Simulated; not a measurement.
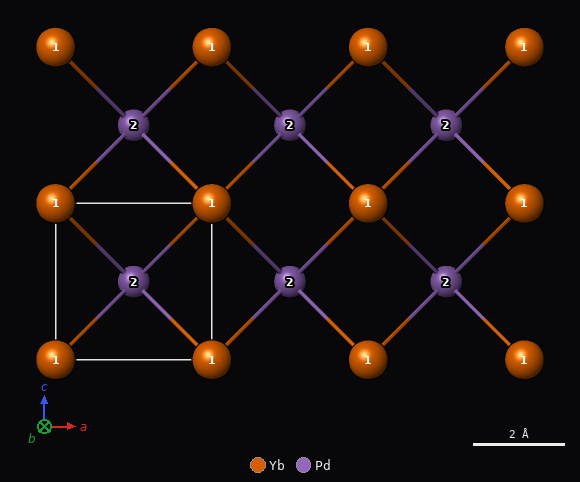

This is the input geometry for a relaxation of solid YbPd (a generated structure, set up in Pm-3m). A ball-and-stick model of the cell of the calculation, repeated 3 × 1 × 2 with one cell outlined, seen along the b axis.

Level of theory: DFT PBEsol, scalar-relativistic, plane waves, PAW.

Input
```yaml
crystal:
  lattice:
    - [3.45845203, 0.0, 0.0]
    - [0.0, 3.45845203, 0.0]
    - [0.0, 0.0, 3.45845203]
  atoms:
    - { symbol: Yb, position: [0.0, 0.0, 0.0] }
    - { symbol: Pd, position: [0.5, 0.5, 0.5] }
basis:
  ecutwfc: 420
kpoints:
  mp_grid: { grid: [10, 10, 10] }
hamiltonian:
  xc: pbesol
scf:
  occupations: { method: gaussian, width: 0.05 }
output:
  forces: true
  stress: true
  eigenvalues: true
  write_density: true
  write_potential: true
  elf: true
  volumetric_format: npy
relax:
  adjacent_minimum: "off"
  f_tol: 0.005
  max_steps: 80
  cell: { stress_tol: 0.05 }
```

Command:
```bash
dft run input.yaml --threads 8 --pin off --max-ram 14336MiB --backend cpu --events-out ev --progress --plain --runs-dir out
```

Where does the relaxation end?

Answer. The atoms keep their places relative to the cell (all moves are under 0.005 Å). The volume changes by −2.7 %, with a = b = c 3.458 → 3.427 Å (−0.9 %). Some distances before and after: Yb1–Yb1 3.458 → 3.427 Å, Yb1–Pd2 2.995 → 2.968 Å. The space group stays Pm-3m (No. 221). The energy falls by 7.3 meV per cell of the calculation in 3 accepted moves (4 points after the start). All forces vanish by symmetry, so only the cell relaxes. The pressure goes from −2.07 to 0.00 GPa. The SCF was repeated once at an unchanged geometry on a basis and grid sized afresh for the cell, which shifted the energy by 0.3 meV per cell of the calculation at most. Cost: 5.4 s on 8 threads of Arm Neoverse V1, on a shared host, peak memory 0.38 GiB.

Step by step:

```
step  E − E(0), meV/atom  pressure, GPa  volume, Å³/atom                      note
   0                0.00          -2.07           20.683                          
   1               -2.16           1.57           19.760                          
   2               -3.81          -0.08           20.148                          
   3               -3.82           0.00           20.128                          
   4               -3.67           0.00           20.128  same geometry, new basis
```

The structure at the end:

```xyz
2
Lattice="3.4272 0.0000 0.0000 0.0000 3.4272 0.0000 0.0000 0.0000 3.4272" Properties=species:S:1:pos:R:3 pbc="T T T"
Yb    0.0000    0.0000    0.0000
Pd    1.7136    1.7136    1.7136
```

After the run, drawn alike:

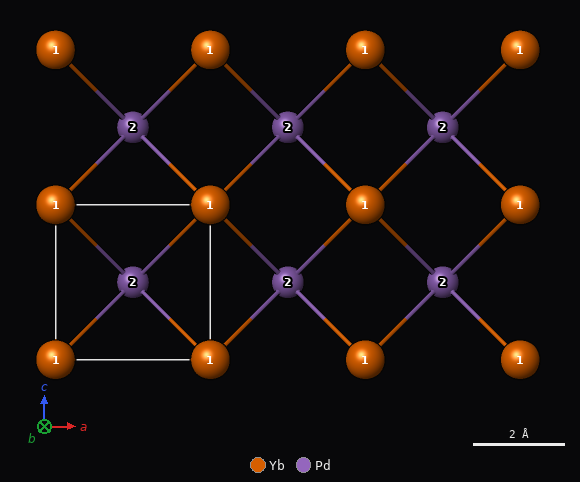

Limits of the set-up: 4f states are treated without a Hubbard U.
